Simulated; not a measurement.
# Molecular dynamics of SnH₅OF (part 1 of 3)

SnH₅OF, computed with RKS PBE/def2-mTZVP.

It belongs to a series of runs on one base structure; here: dynamics from the highest image of the converged band. Figures and captions count atoms from 1; the log counts them from 0 in places.

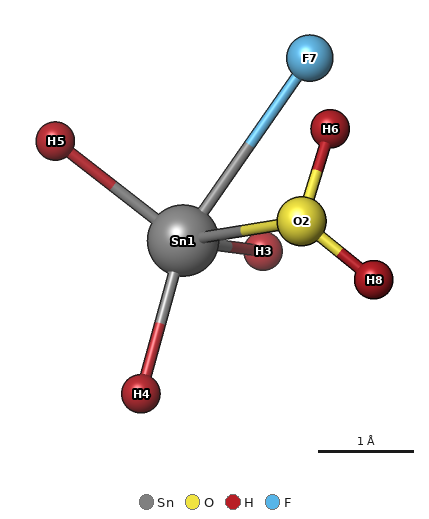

The starting structure (ball-and-stick view, seen at a tilt; atoms are numbered from 1 in the order of the input). Sticks mark near contacts.

Input file
```yaml
crystal:
  periodic: [false, false, false]
  atoms:
    - { symbol: Sn, position_ang: [-0.041665, -0.752583, 0.476168] }
    - { symbol: O, position_ang: [0.78921, 0.906476, -0.722189] }
    - { symbol: H, position_ang: [-1.528452, -1.416857, -0.073146] }
    - { symbol: H, position_ang: [1.249552, -1.788346, -0.071715] }
    - { symbol: H, position_ang: [0.176502, -0.377642, 2.131921] }
    - { symbol: H, position_ang: [-0.190695, 1.403687, -0.384968] }
    - { symbol: F, position_ang: [-1.204433, 1.293714, 0.326072] }
    - { symbol: H, position_ang: [0.749879, 0.731652, -1.682243] }
basis:
  gaussian: { orbitals: def2-mTZVP }
hamiltonian:
  xc: pbe
md:
  timestep: 0.5
  n_steps: 200
  ensemble: nve
  temperature: 300.0
  initial_velocities: maxwell_boltzmann
  seed: 4111
```

Run on 2 threads of Arm Neoverse V1, 24 GiB of memory available, shared host.

Command:
```bash
dft run input.yaml --threads 2 --pin off --max-ram 3072MiB --backend cpu --events-out ev --progress --plain --runs-dir out
```

Log
```
Engine: dft, aarch64-unknown-linux-gnu
Functional definition: PBE
  parameter kappa = 0.804
  parameter beta = 0.06672455060314922
  exchange = pbe_x(kappa = kappa, mu = beta*pi^2/3)
  correlation = pbe_c(beta = beta)
892 factors; their error is unknown
mean field evaluation 1: about -10666.1488 eV, gradient 6.8e1 eV
mean field evaluation 2: about -10624.1715 eV, gradient 1.6e2 eV
mean field evaluation 4: about -10672.8300 eV, gradient 1.9e1 eV
mean field evaluation 8: about -10673.3702 eV, gradient 2.2e-1 eV
mean field evaluation 16: about -10673.3562 eV, gradient 6.6e-5 eV
mean field -10673.35621696 eV, -392.2386063127 hartree, gradient 9.8e-6 eV, S^2 0.000000; 0 other end points of the search recorded, 0 dependent functions left out
the calculation of the forces begins
reference -10673.35626544 eV, -392.2386080943 hartree; 22, 22 occupied and 72, 72 virtual orbitals, 892 factors
md step     0: t =     0.00 fs  T =   300.0 K  F+E_penalty+E_count = -10673.35621696 eV  E_kin = 0.232668 eV  conserved = -10673.12354897 eV  (27 SCF iters)
these checks for a lower state are left out or cut short: starts, cluster_reference, orbital_swaps, neighbouring_geometries, increment
892 factors; their error is unknown
mean field -10673.35071045 eV, -392.2384039521 hartree, gradient 1.7e-5 eV, S^2 0.000000; 0 other end points of the search recorded, 0 dependent functions left out
the calculation of the forces begins
reference -10673.35075898 eV, -392.2384057355 hartree; 22, 22 occupied and 72, 72 virtual orbitals, 892 factors
md step     1: t =     0.50 fs  T =   293.1 K  F+E_penalty+E_count = -10673.35071045 eV  E_kin = 0.227306 eV  conserved = -10673.12340458 eV  (30 SCF iters)
[... from here on the SCF iterations and repeated set-up lines of each step are left out, up to the last step ...]
md step     2: t =     1.00 fs  T =   274.2 K  F+E_penalty+E_count = -10673.33578758 eV  E_kin = 0.212691 eV  conserved = -10673.12309673 eV  (30 SCF iters)
md step     3: t =     1.50 fs  T =   249.4 K  F+E_penalty+E_count = -10673.31619222 eV  E_kin = 0.193434 eV  conserved = -10673.12275830 eV  (30 SCF iters)
md step     4: t =     2.00 fs  T =   225.3 K  F+E_penalty+E_count = -10673.29723689 eV  E_kin = 0.174742 eV  conserved = -10673.12249516 eV  (30 SCF iters)
md step     5: t =     2.50 fs  T =   207.2 K  F+E_penalty+E_count = -10673.28309124 eV  E_kin = 0.160720 eV  conserved = -10673.12237104 eV  (30 SCF iters)
md step     6: t =     3.00 fs  T =   197.7 K  F+E_penalty+E_count = -10673.27572107 eV  E_kin = 0.153311 eV  conserved = -10673.12241056 eV  (30 SCF iters)
md step     7: t =     3.50 fs  T =   195.8 K  F+E_penalty+E_count = -10673.27448347 eV  E_kin = 0.151883 eV  conserved = -10673.12260055 eV  (30 SCF iters)
md step     8: t =     4.00 fs  T =   197.9 K  F+E_penalty+E_count = -10673.27637394 eV  E_kin = 0.153491 eV  conserved = -10673.12288282 eV  (30 SCF iters)
md step     9: t =     4.50 fs  T =   198.4 K  F+E_penalty+E_count = -10673.27701246 eV  E_kin = 0.153864 eV  conserved = -10673.12314855 eV  (30 SCF iters)
md step    10: t =     5.00 fs  T =   192.3 K  F+E_penalty+E_count = -10673.27241013 eV  E_kin = 0.149156 eV  conserved = -10673.12325447 eV  (29 SCF iters)
md step    11: t =     5.50 fs  T =   178.0 K  F+E_penalty+E_count = -10673.26117433 eV  E_kin = 0.138083 eV  conserved = -10673.12309109 eV  (30 SCF iters)
md step    12: t =     6.00 fs  T =   159.1 K  F+E_penalty+E_count = -10673.24606800 eV  E_kin = 0.123379 eV  conserved = -10673.12268910 eV  (30 SCF iters)
md step    13: t =     6.50 fs  T =   143.3 K  F+E_penalty+E_count = -10673.23337130 eV  E_kin = 0.111099 eV  conserved = -10673.12227198 eV  (29 SCF iters)
md step    14: t =     7.00 fs  T =   138.4 K  F+E_penalty+E_count = -10673.22943390 eV  E_kin = 0.107300 eV  conserved = -10673.12213405 eV  (29 SCF iters)
md step    15: t =     7.50 fs  T =   146.9 K  F+E_penalty+E_count = -10673.23631908 eV  E_kin = 0.113925 eV  conserved = -10673.12239369 eV  (30 SCF iters)
md step    16: t =     8.00 fs  T =   164.0 K  F+E_penalty+E_count = -10673.25007401 eV  E_kin = 0.127194 eV  conserved = -10673.12287973 eV  (30 SCF iters)
md step    17: t =     8.50 fs  T =   180.4 K  F+E_penalty+E_count = -10673.26322781 eV  E_kin = 0.139940 eV  conserved = -10673.12328747 eV  (30 SCF iters)
md step    18: t =     9.00 fs  T =   188.1 K  F+E_penalty+E_count = -10673.26932726 eV  E_kin = 0.145909 eV  conserved = -10673.12341863 eV  (27 SCF iters)
md step    19: t =     9.50 fs  T =   184.1 K  F+E_penalty+E_count = -10673.26604067 eV  E_kin = 0.142771 eV  conserved = -10673.12326986 eV  (30 SCF iters)
md step    20: t =    10.00 fs  T =   170.8 K  F+E_penalty+E_count = -10673.25539038 eV  E_kin = 0.132428 eV  conserved = -10673.12296212 eV  (29 SCF iters)
md step    21: t =    10.50 fs  T =   153.9 K  F+E_penalty+E_count = -10673.24200712 eV  E_kin = 0.119370 eV  conserved = -10673.12263707 eV  (30 SCF iters)
md step    22: t =    11.00 fs  T =   139.9 K  F+E_penalty+E_count = -10673.23092869 eV  E_kin = 0.108528 eV  conserved = -10673.12240054 eV  (29 SCF iters)
md step    23: t =    11.50 fs  T =   133.5 K  F+E_penalty+E_count = -10673.22587559 eV  E_kin = 0.103564 eV  conserved = -10673.12231159 eV  (30 SCF iters)
md step    24: t =    12.00 fs  T =   136.5 K  F+E_penalty+E_count = -10673.22825515 eV  E_kin = 0.105866 eV  conserved = -10673.12238902 eV  (30 SCF iters)
md step    25: t =    12.50 fs  T =   147.3 K  F+E_penalty+E_count = -10673.23684653 eV  E_kin = 0.114232 eV  conserved = -10673.12261405 eV  (30 SCF iters)
md step    26: t =    13.00 fs  T =   161.5 K  F+E_penalty+E_count = -10673.24813982 eV  E_kin = 0.125216 eV  conserved = -10673.12292368 eV  (30 SCF iters)
md step    27: t =    13.50 fs  T =   173.0 K  F+E_penalty+E_count = -10673.25740792 eV  E_kin = 0.134204 eV  conserved = -10673.12320425 eV  (30 SCF iters)
md step    28: t =    14.00 fs  T =   176.9 K  F+E_penalty+E_count = -10673.26053887 eV  E_kin = 0.137226 eV  conserved = -10673.12331295 eV  (30 SCF iters)
md step    29: t =    14.50 fs  T =   171.6 K  F+E_penalty+E_count = -10673.25622292 eV  E_kin = 0.133073 eV  conserved = -10673.12314951 eV  (30 SCF iters)
md step    30: t =    15.00 fs  T =   160.6 K  F+E_penalty+E_count = -10673.24734628 eV  E_kin = 0.124582 eV  conserved = -10673.12276385 eV  (30 SCF iters)
md step    31: t =    15.50 fs  T =   151.7 K  F+E_penalty+E_count = -10673.24005961 eV  E_kin = 0.117668 eV  conserved = -10673.12239182 eV  (30 SCF iters)
md step    32: t =    16.00 fs  T =   151.9 K  F+E_penalty+E_count = -10673.24015093 eV  E_kin = 0.117839 eV  conserved = -10673.12231221 eV  (29 SCF iters)
md step    33: t =    16.50 fs  T =   162.9 K  F+E_penalty+E_count = -10673.24892531 eV  E_kin = 0.126324 eV  conserved = -10673.12260168 eV  (30 SCF iters)
md step    34: t =    17.00 fs  T =   179.3 K  F+E_penalty+E_count = -10673.26209343 eV  E_kin = 0.139041 eV  conserved = -10673.12305285 eV  (29 SCF iters)
md step    35: t =    17.50 fs  T =   192.7 K  F+E_penalty+E_count = -10673.27280336 eV  E_kin = 0.149442 eV  conserved = -10673.12336111 eV  (30 SCF iters)
md step    36: t =    18.00 fs  T =   197.0 K  F+E_penalty+E_count = -10673.27618468 eV  E_kin = 0.152822 eV  conserved = -10673.12336225 eV  (29 SCF iters)
md step    37: t =    18.50 fs  T =   191.9 K  F+E_penalty+E_count = -10673.27194773 eV  E_kin = 0.148849 eV  conserved = -10673.12309852 eV  (27 SCF iters)
md step    38: t =    19.00 fs  T =   182.0 K  F+E_penalty+E_count = -10673.26391455 eV  E_kin = 0.141185 eV  conserved = -10673.12272965 eV  (30 SCF iters)
md step    39: t =    19.50 fs  T =   174.4 K  F+E_penalty+E_count = -10673.25766968 eV  E_kin = 0.135252 eV  conserved = -10673.12241804 eV  (29 SCF iters)
md step    40: t =    20.00 fs  T =   175.1 K  F+E_penalty+E_count = -10673.25803658 eV  E_kin = 0.135770 eV  conserved = -10673.12226648 eV  (30 SCF iters)
md step    41: t =    20.50 fs  T =   187.1 K  F+E_penalty+E_count = -10673.26739932 eV  E_kin = 0.145091 eV  conserved = -10673.12230845 eV  (30 SCF iters)
md step    42: t =    21.00 fs  T =   209.6 K  F+E_penalty+E_count = -10673.28509808 eV  E_kin = 0.162574 eV  conserved = -10673.12252422 eV  (30 SCF iters)
md step    43: t =    21.50 fs  T =   238.3 K  F+E_penalty+E_count = -10673.30770966 eV  E_kin = 0.184854 eV  conserved = -10673.12285611 eV  (30 SCF iters)
md step    44: t =    22.00 fs  T =   266.6 K  F+E_penalty+E_count = -10673.32999106 eV  E_kin = 0.206780 eV  conserved = -10673.12321145 eV  (29 SCF iters)
md step    45: t =    22.50 fs  T =   287.4 K  F+E_penalty+E_count = -10673.34640083 eV  E_kin = 0.222934 eV  conserved = -10673.12346666 eV  (29 SCF iters)
md step    46: t =    23.00 fs  T =   296.0 K  F+E_penalty+E_count = -10673.35309438 eV  E_kin = 0.229603 eV  conserved = -10673.12349091 eV  (29 SCF iters)
md step    47: t =    23.50 fs  T =   292.3 K  F+E_penalty+E_count = -10673.34991259 eV  E_kin = 0.226691 eV  conserved = -10673.12322122 eV  (30 SCF iters)
md step    48: t =    24.00 fs  T =   281.7 K  F+E_penalty+E_count = -10673.34120488 eV  E_kin = 0.218450 eV  conserved = -10673.12275503 eV  (29 SCF iters)
md step    49: t =    24.50 fs  T =   273.1 K  F+E_penalty+E_count = -10673.33419469 eV  E_kin = 0.211840 eV  conserved = -10673.12235464 eV  (30 SCF iters)
md step    50: t =    25.00 fs  T =   274.3 K  F+E_penalty+E_count = -10673.33499145 eV  E_kin = 0.212712 eV  conserved = -10673.12227979 eV  (30 SCF iters)
md step    51: t =    25.50 fs  T =   286.5 K  F+E_penalty+E_count = -10673.34475501 eV  E_kin = 0.222188 eV  conserved = -10673.12256714 eV  (30 SCF iters)
md step    52: t =    26.00 fs  T =   304.5 K  F+E_penalty+E_count = -10673.35914985 eV  E_kin = 0.236151 eV  conserved = -10673.12299874 eV  (30 SCF iters)
md step    53: t =    26.50 fs  T =   320.1 K  F+E_penalty+E_count = -10673.37153180 eV  E_kin = 0.248233 eV  conserved = -10673.12329856 eV  (30 SCF iters)
md step    54: t =    27.00 fs  T =   327.2 K  F+E_penalty+E_count = -10673.37709344 eV  E_kin = 0.253761 eV  conserved = -10673.12333228 eV  (28 SCF iters)
md step    55: t =    27.50 fs  T =   324.8 K  F+E_penalty+E_count = -10673.37502971 eV  E_kin = 0.251888 eV  conserved = -10673.12314130 eV  (30 SCF iters)
md step    56: t =    28.00 fs  T =   316.2 K  F+E_penalty+E_count = -10673.36806972 eV  E_kin = 0.245213 eV  conserved = -10673.12285690 eV  (27 SCF iters)
md step    57: t =    28.50 fs  T =   306.8 K  F+E_penalty+E_count = -10673.36053645 eV  E_kin = 0.237926 eV  conserved = -10673.12261042 eV  (30 SCF iters)
md step    58: t =    29.00 fs  T =   301.5 K  F+E_penalty+E_count = -10673.35629158 eV  E_kin = 0.233801 eV  conserved = -10673.12249060 eV  (30 SCF iters)
md step    59: t =    29.50 fs  T =   302.7 K  F+E_penalty+E_count = -10673.35729193 eV  E_kin = 0.234756 eV  conserved = -10673.12253626 eV  (30 SCF iters)
md step    60: t =    30.00 fs  T =   309.7 K  F+E_penalty+E_count = -10673.36294434 eV  E_kin = 0.240207 eV  conserved = -10673.12273745 eV  (30 SCF iters)
md step    61: t =    30.50 fs  T =   318.8 K  F+E_penalty+E_count = -10673.37026581 eV  E_kin = 0.247231 eV  conserved = -10673.12303445 eV  (30 SCF iters)
md step    62: t =    31.00 fs  T =   324.3 K  F+E_penalty+E_count = -10673.37486465 eV  E_kin = 0.251549 eV  conserved = -10673.12331566 eV  (30 SCF iters)
md step    63: t =    31.50 fs  T =   321.4 K  F+E_penalty+E_count = -10673.37272232 eV  E_kin = 0.249287 eV  conserved = -10673.12343570 eV  (30 SCF iters)
md step    64: t =    32.00 fs  T =   308.4 K  F+E_penalty+E_count = -10673.36243798 eV  E_kin = 0.239166 eV  conserved = -10673.12327244 eV  (30 SCF iters)
md step    65: t =    32.50 fs  T =   289.0 K  F+E_penalty+E_count = -10673.34699799 eV  E_kin = 0.224173 eV  conserved = -10673.12282484 eV  (31 SCF iters)
md step    66: t =    33.00 fs  T =   272.5 K  F+E_penalty+E_count = -10673.33361143 eV  E_kin = 0.211323 eV  conserved = -10673.12228809 eV  (30 SCF iters)
md step    67: t =    33.50 fs  T =   269.0 K  F+E_penalty+E_count = -10673.33061627 eV  E_kin = 0.208625 eV  conserved = -10673.12199136 eV  (30 SCF iters)
md step    68: t =    34.00 fs  T =   284.1 K  F+E_penalty+E_count = -10673.34251386 eV  E_kin = 0.220344 eV  conserved = -10673.12217016 eV  (30 SCF iters)
md step    69: t =    34.50 fs  T =   314.3 K  F+E_penalty+E_count = -10673.36651709 eV  E_kin = 0.243767 eV  conserved = -10673.12275056 eV  (30 SCF iters)
md step    70: t =    35.00 fs  T =   348.5 K  F+E_penalty+E_count = -10673.39366124 eV  E_kin = 0.270268 eV  conserved = -10673.12339337 eV  (30 SCF iters)
md step    71: t =    35.50 fs  T =   374.0 K  F+E_penalty+E_count = -10673.41383710 eV  E_kin = 0.290075 eV  conserved = -10673.12376252 eV  (30 SCF iters)
md step    72: t =    36.00 fs  T =   383.2 K  F+E_penalty+E_count = -10673.42092123 eV  E_kin = 0.297187 eV  conserved = -10673.12373455 eV  (29 SCF iters)
md step    73: t =    36.50 fs  T =   375.8 K  F+E_penalty+E_count = -10673.41486057 eV  E_kin = 0.291463 eV  conserved = -10673.12339780 eV  (30 SCF iters)
md step    74: t =    37.00 fs  T =   357.9 K  F+E_penalty+E_count = -10673.40052259 eV  E_kin = 0.277591 eV  conserved = -10673.12293197 eV  (29 SCF iters)
md step    75: t =    37.50 fs  T =   338.5 K  F+E_penalty+E_count = -10673.38499817 eV  E_kin = 0.262495 eV  conserved = -10673.12250325 eV  (28 SCF iters)
md step    76: t =    38.00 fs  T =   325.9 K  F+E_penalty+E_count = -10673.37497079 eV  E_kin = 0.252749 eV  conserved = -10673.12222136 eV  (30 SCF iters)
md step    77: t =    38.50 fs  T =   325.9 K  F+E_penalty+E_count = -10673.37488934 eV  E_kin = 0.252748 eV  conserved = -10673.12214171 eV  (30 SCF iters)
md step    78: t =    39.00 fs  T =   340.1 K  F+E_penalty+E_count = -10673.38601395 eV  E_kin = 0.263738 eV  conserved = -10673.12227604 eV  (30 SCF iters)
md step    79: t =    39.50 fs  T =   365.7 K  F+E_penalty+E_count = -10673.40621607 eV  E_kin = 0.283622 eV  conserved = -10673.12259410 eV  (30 SCF iters)
md step    80: t =    40.00 fs  T =   396.5 K  F+E_penalty+E_count = -10673.43050838 eV  E_kin = 0.307493 eV  conserved = -10673.12301571 eV  (31 SCF iters)
md step    81: t =    40.50 fs  T =   424.2 K  F+E_penalty+E_count = -10673.45240158 eV  E_kin = 0.328997 eV  conserved = -10673.12340458 eV  (30 SCF iters)
md step    82: t =    41.00 fs  T =   441.6 K  F+E_penalty+E_count = -10673.46609732 eV  E_kin = 0.342502 eV  conserved = -10673.12359529 eV  (30 SCF iters)
md step    83: t =    41.50 fs  T =   445.5 K  F+E_penalty+E_count = -10673.46902207 eV  E_kin = 0.345549 eV  conserved = -10673.12347300 eV  (30 SCF iters)
md step    84: t =    42.00 fs  T =   438.9 K  F+E_penalty+E_count = -10673.46345413 eV  E_kin = 0.340376 eV  conserved = -10673.12307790 eV  (30 SCF iters)
md step    85: t =    42.50 fs  T =   429.5 K  F+E_penalty+E_count = -10673.45576376 eV  E_kin = 0.333137 eV  conserved = -10673.12262686 eV  (30 SCF iters)
md step    86: t =    43.00 fs  T =   426.4 K  F+E_penalty+E_count = -10673.45306162 eV  E_kin = 0.330680 eV  conserved = -10673.12238196 eV  (30 SCF iters)
md step    87: t =    43.50 fs  T =   434.3 K  F+E_penalty+E_count = -10673.45924861 eV  E_kin = 0.336787 eV  conserved = -10673.12246144 eV  (30 SCF iters)
md step    88: t =    44.00 fs  T =   451.8 K  F+E_penalty+E_count = -10673.47318807 eV  E_kin = 0.350402 eV  conserved = -10673.12278573 eV  (30 SCF iters)
md step    89: t =    44.50 fs  T =   472.8 K  F+E_penalty+E_count = -10673.48984423 eV  E_kin = 0.366671 eV  conserved = -10673.12317370 eV  (30 SCF iters)
md step    90: t =    45.00 fs  T =   489.5 K  F+E_penalty+E_count = -10673.50306086 eV  E_kin = 0.379608 eV  conserved = -10673.12345318 eV  (30 SCF iters)
md step    91: t =    45.50 fs  T =   496.1 K  F+E_penalty+E_count = -10673.50828270 eV  E_kin = 0.384760 eV  conserved = -10673.12352227 eV  (30 SCF iters)
md step    92: t =    46.00 fs  T =   491.0 K  F+E_penalty+E_count = -10673.50419095 eV  E_kin = 0.380816 eV  conserved = -10673.12337467 eV  (30 SCF iters)
md step    93: t =    46.50 fs  T =   476.8 K  F+E_penalty+E_count = -10673.49284153 eV  E_kin = 0.369752 eV  conserved = -10673.12308942 eV  (30 SCF iters)
md step    94: t =    47.00 fs  T =   458.6 K  F+E_penalty+E_count = -10673.47847433 eV  E_kin = 0.355688 eV  conserved = -10673.12278641 eV  (26 SCF iters)
md step    95: t =    47.50 fs  T =   442.4 K  F+E_penalty+E_count = -10673.46566683 eV  E_kin = 0.343092 eV  conserved = -10673.12257499 eV  (30 SCF iters)
md step    96: t =    48.00 fs  T =   432.1 K  F+E_penalty+E_count = -10673.45762093 eV  E_kin = 0.335100 eV  conserved = -10673.12252098 eV  (30 SCF iters)
md step    97: t =    48.50 fs  T =   428.7 K  F+E_penalty+E_count = -10673.45513449 eV  E_kin = 0.332504 eV  conserved = -10673.12263008 eV  (30 SCF iters)
md step    98: t =    49.00 fs  T =   430.3 K  F+E_penalty+E_count = -10673.45653382 eV  E_kin = 0.333692 eV  conserved = -10673.12284222 eV  (30 SCF iters)
md step    99: t =    49.50 fs  T =   432.7 K  F+E_penalty+E_count = -10673.45864303 eV  E_kin = 0.335602 eV  conserved = -10673.12304135 eV  (30 SCF iters)
md step   100: t =    50.00 fs  T =   432.6 K  F+E_penalty+E_count = -10673.45859520 eV  E_kin = 0.335497 eV  conserved = -10673.12309783 eV  (30 SCF iters)
md step   101: t =    50.50 fs  T =   429.1 K  F+E_penalty+E_count = -10673.45576441 eV  E_kin = 0.332809 eV  conserved = -10673.12295584 eV  (30 SCF iters)
md step   102: t =    51.00 fs  T =   425.2 K  F+E_penalty+E_count = -10673.45248849 eV  E_kin = 0.329770 eV  conserved = -10673.12271825 eV  (30 SCF iters)
md step   103: t =    51.50 fs  T =   425.3 K  F+E_penalty+E_count = -10673.45242736 eV  E_kin = 0.329813 eV  conserved = -10673.12261445 eV  (29 SCF iters)
md step   104: t =    52.00 fs  T =   431.1 K  F+E_penalty+E_count = -10673.45717379 eV  E_kin = 0.334371 eV  conserved = -10673.12280267 eV  (30 SCF iters)
md step   105: t =    52.50 fs  T =   439.5 K  F+E_penalty+E_count = -10673.46400329 eV  E_kin = 0.340822 eV  conserved = -10673.12318140 eV  (29 SCF iters)
md step   106: t =    53.00 fs  T =   443.5 K  F+E_penalty+E_count = -10673.46738464 eV  E_kin = 0.343933 eV  conserved = -10673.12345120 eV  (30 SCF iters)
```

The PBE/def2-mTZVP dynamics run behind this (8 atoms in its input) took 4.6 min of wall time on 2 threads of Arm Neoverse V1. The machine was shared, and the program was a development build.
